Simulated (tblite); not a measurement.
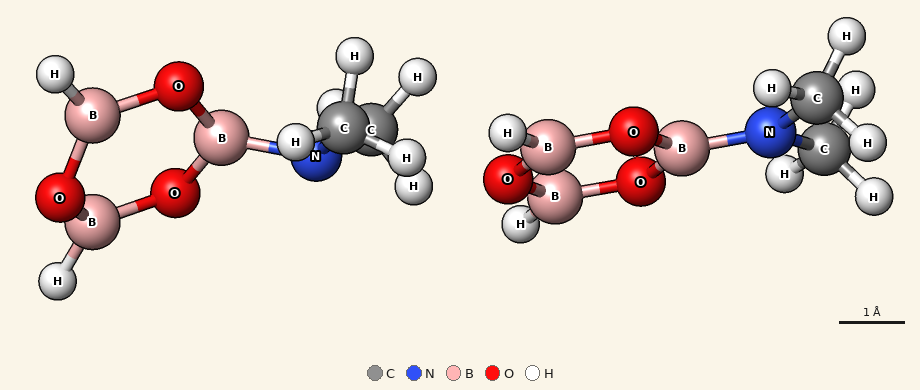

Two geometries of C2H8B3NO3, drawn at one scale. One is the start of a relaxation, the other its converged end. Style: ball-and-stick. Shown from a free direction.

All numbers below come from GFN2-xTB geometry optimisation, gas phase (tblite). 

> Which one is relaxed?

The right one is the relaxed one. An H atom moves most after the best rigid fit: 1.13 Å. Largest moves by element: H 1.13 Å, O 0.85 Å, B 0.53 Å, C 0.51 Å, N 0.39 Å. Among the contacts that change: B–N 1.517 → 1.396 Å, B–O 1.445 → 1.348 Å, B–O 1.476 → 1.388 Å, B–O 1.451 → 1.364 Å. Among the angles between lasting bonds that change: C–N–B 112.3° → 123.2°, C–N–B 113.9° → 123.1°, B–O–B 113.4° → 119.9°. After 84 geometry steps the energy has fallen by 47.3 kcal/mol. Cost: 0.89 s on 1 thread of Arm Neoverse N1 (shared host).
